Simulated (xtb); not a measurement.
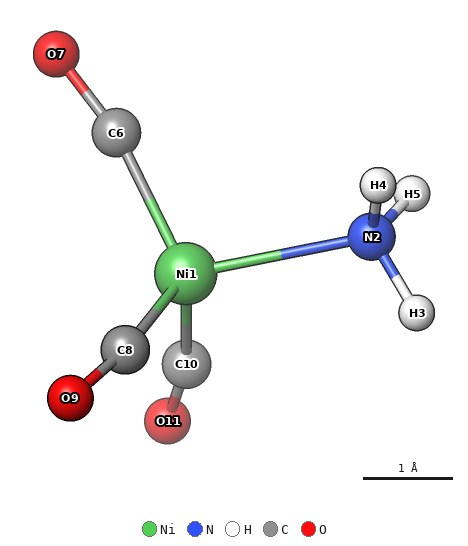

**Figure 1.** The input geometry (ball-and-stick view, seen at a tilt; atoms are numbered from 1 in the order of the input). Sticks mark near contacts. Bond lengths as drawn: C–Ni 1.80 Å, C–O 1.14 Å, H–N 1.02 Å and N–Ni 2.20 Å.

## Frequency calculation of C₃H₃NNiO₃ (part 1 of 2)

C₃H₃NNiO₃ (Ni(NH3)(CO)3), computed with GFN2-xTB (xtb 6.7.1 later snapshot).

The geometry was optimised with GFN2-xTB.

The input (geom.xyz)
```
11
start
Ni     0.00195600     0.00119200    -0.47627500
N     -0.00636400    -0.00345600     1.72037700
H     -0.95738200     0.00143600     2.07853800
H      0.47192500     0.81545300     2.08556200
H      0.46223900    -0.82938900     2.08227600
C      1.72985700    -0.00341600    -0.97783900
O      2.74023700    -0.00617000    -1.50287500
C     -0.85513400     1.49957200    -0.98381700
O     -1.35580600     2.37550800    -1.51158100
C     -0.86345300    -1.48992900    -0.99096700
O     -1.36806500    -2.36081100    -1.52339800
```

File .CHRG
```
0
```

File .UHF
```
0
```

File input.inp
```
$hess
   step=0.0002
$end
```

Run on 1 thread of Arm Neoverse V2, 24 GiB of memory available, shared host.

Run as:
```bash
xtb geom.xyz --gfn 2 -I input.inp --hess --parallel 1 > run.log 2> xtb.err
```

The program's output
```
* xtb version 6.7.1
   ID    Z sym.   atoms
    1   28 Ni     1
    2    7 N      2
    3    1 H      3-5
    4    6 C      6, 8, 10
    5    8 O      7, 9, 11

           -------------------------------------------------
          |                Calculation Setup                |
           -------------------------------------------------

          program call               : xtb geom.xyz --gfn 2 -I input.inp --hess --parallel 1
          coordinate file            : geom.xyz
          omp threads                :                     1

           -------------------------------------------------
          |                 G F N 2 - x T B                 |
           -------------------------------------------------

      * Hamiltonian:
        H0-scaling (s, p, d)           1.850000    2.230000    2.230000
        zeta-weighting                 0.500000
      * Dispersion:
        s8                             2.700000
        a1                             0.520000
        a2                             5.000000
        s9                             5.000000
      * Repulsion:
        kExp                           1.500000    1.000000
        rExp                           1.000000
      * Coulomb:
        alpha                          2.000000
        third order                    shell-resolved
        anisotropic                    true
        a3                             3.000000
        a5                             4.000000
        cn-shift                       1.200000
        cn-exp                         4.000000
        max-rad                        5.000000

          ...................................................
          :                      SETUP                      :
          :.................................................:
          :  # basis functions                  41          :
          :  # atomic orbitals                  40          :
          :  # shells                           20          :
          :  # electrons                        48          :
          :  max. iterations                   250          :
          :  Hamiltonian                  GFN2-xTB          :
          :  restarted?                      false          :
          :  GBSA solvation                  false          :
          :  PC potential                    false          :
          :  electronic temp.          300.0000000     K    :
          :  accuracy                    1.0000000          :
          :  -> integral cutoff          0.2500000E+02      :
          :  -> integral neglect         0.1000000E-07      :
          :  -> SCF convergence          0.1000000E-05 Eh   :
          :  -> wf. convergence          0.1000000E-03 e    :
          :  Broyden damping             0.4000000          :
          :  net charge                          0          :
          :  unpaired electrons                  0          :
          ...................................................

 iter      E             dE          RMSdq      gap      omega  full diag
   1    -27.9603485 -0.279603E+02  0.956E+00    4.29       0.0  T
   2    -28.0650155 -0.104667E+00  0.551E+00    3.22       1.0  T
   3    -28.0335210  0.314944E-01  0.298E+00    1.99       1.0  T
   4    -28.0803810 -0.468600E-01  0.255E+00    2.81       1.0  T
   5    -28.0891958 -0.881478E-02  0.110E+00    2.70       1.0  T
   6    -28.0910489 -0.185306E-02  0.655E-01    2.35       1.0  T
   7    -28.0929720 -0.192313E-02  0.232E-01    2.46       1.0  T
   8    -28.0930866 -0.114572E-03  0.378E-02    2.49       1.0  T
   9    -28.0930922 -0.560776E-05  0.100E-02    2.50       3.0  T
  10    -28.0930924 -0.171681E-06  0.168E-03    2.50      17.9  T
  11    -28.0930924  0.296328E-08  0.132E-03    2.50      22.8  T
  12    -28.0930924 -0.470061E-08  0.103E-03    2.50      29.2  T
  13    -28.0930924 -0.322627E-08  0.618E-04    2.50      48.8  T
  14    -28.0930924 -0.180167E-08  0.571E-05    2.50     527.8  T

   *** convergence criteria satisfied after 14 iterations ***

         #    Occupation            Energy/Eh            Energy/eV
      -------------------------------------------------------------
         1        2.0000           -0.7793830             -21.2081
       ...           ...                  ...                  ...
        18        2.0000           -0.4970184             -13.5246
        19        2.0000           -0.4725646             -12.8591
        20        2.0000           -0.4046367             -11.0107
        21        2.0000           -0.4046313             -11.0106
        22        2.0000           -0.3905158             -10.6265
        23        2.0000           -0.3863976             -10.5144
        24        2.0000           -0.3863878             -10.5141 (HOMO)
        25                         -0.2946239              -8.0171 (LUMO)
        26                         -0.2683944              -7.3034
        27                         -0.2683723              -7.3028
        28                         -0.2680663              -7.2945
        29                         -0.2550438              -6.9401
       ...                                ...                  ...
        40                          0.9568365              26.0368
      -------------------------------------------------------------
                  HL-Gap            0.0917638 Eh            2.4970 eV
             Fermi-level           -0.3405058 Eh           -9.2656 eV

 SCC (total)                   0 d,  0 h,  0 min,  0.007 sec
 SCC setup                      ...        0 min,  0.000 sec (  0.879%)
 Dispersion                     ...        0 min,  0.000 sec (  0.738%)
 classical contributions        ...        0 min,  0.000 sec (  0.095%)
 integral evaluation            ...        0 min,  0.001 sec ( 12.301%)
 iterations                     ...        0 min,  0.004 sec ( 61.192%)
 molecular gradient             ...        0 min,  0.002 sec ( 23.790%)
 printout                       ...        0 min,  0.000 sec (  0.856%)

         :::::::::::::::::::::::::::::::::::::::::::::::::::::
         ::                     SUMMARY                     ::
         :::::::::::::::::::::::::::::::::::::::::::::::::::::
         :: total energy             -27.820632989274 Eh    ::
         :: gradient norm              0.000083177827 Eh/a0 ::
         :: HOMO-LUMO gap              2.497020855935 eV    ::
         ::.................................................::
         :: SCC energy               -28.093055765672 Eh    ::
         :: -> isotropic ES            0.055916435641 Eh    ::
         :: -> anisotropic ES          0.003677420557 Eh    ::
         :: -> anisotropic XC          0.006427106184 Eh    ::
         :: -> dispersion             -0.007461063659 Eh    ::
         :: repulsion energy           0.272422776398 Eh    ::
         :: add. restraining           0.000000000000 Eh    ::
         :: total charge              -0.000000000000 e     ::
         :::::::::::::::::::::::::::::::::::::::::::::::::::::

           -------------------------------------------------
          |                Numerical Hessian                |
           -------------------------------------------------
step length          :   0.00020
SCC accuracy         :   0.30000
Hessian scale factor :   1.00000
frozen atoms in %    :   0.00000    0
RMS gradient         :   0.00008
estimated CPU  time      0.00 min

writing file <hessian>, containing the non-mass-weighted Hessian matrix in atomic units (Eₕ/Bohr²).

 projected vibrational frequencies (cm⁻¹)
eigval :       -0.00    -0.00    -0.00     0.00     0.00     0.00
eigval :       43.05    43.47    53.58    87.20    89.94    91.20
eigval :      189.33   224.98   225.01   349.43   373.10   431.08
eigval :      432.06   449.64   467.82   468.75   484.22   484.29
eigval :     1206.46  1531.65  1533.47  2058.60  2059.18  2119.04
eigval :     3391.28  3420.04  3420.28
           -------------------------------------------------
          |                Property Printout                |
           -------------------------------------------------

    * Orbital Energies and Occupations

         #    Occupation            Energy/Eh            Energy/eV
      -------------------------------------------------------------
         1        2.0000           -0.7793831             -21.2081
       ...           ...                  ...                  ...
        12        2.0000           -0.5980602             -16.2740
        13        2.0000           -0.5971734             -16.2499
        14        2.0000           -0.5517316             -15.0134
        15        2.0000           -0.5517297             -15.0133
        16        2.0000           -0.5401975             -14.6995
        17        2.0000           -0.4970241             -13.5247
        18        2.0000           -0.4970185             -13.5246
        19        2.0000           -0.4725645             -12.8591
        20        2.0000           -0.4046363             -11.0107
        21        2.0000           -0.4046309             -11.0106
        22        2.0000           -0.3905154             -10.6265
        23        2.0000           -0.3863972             -10.5144
        24        2.0000           -0.3863874             -10.5141 (HOMO)
        25                         -0.2946241              -8.0171 (LUMO)
        26                         -0.2683945              -7.3034
        27                         -0.2683724              -7.3028
        28                         -0.2680665              -7.2945
        29                         -0.2550439              -6.9401
        30                         -0.2549966              -6.9388
        31                         -0.0229731              -0.6251
        32                          0.1666344               4.5344
        33                          0.1666460               4.5347
        34                          0.5168612              14.0645
        35                          0.6778318              18.4447
       ...                                ...                  ...
        40                          0.9568365              26.0368
      -------------------------------------------------------------
                  HL-Gap            0.0917634 Eh            2.4970 eV
             Fermi-level           -0.3405057 Eh           -9.2656 eV
```

Timing: the xtb run behind this (11 atoms in its input) needed 0.26 s (wall time) on one thread of Arm Neoverse V2. The machine was shared with other jobs, which can slow a run.
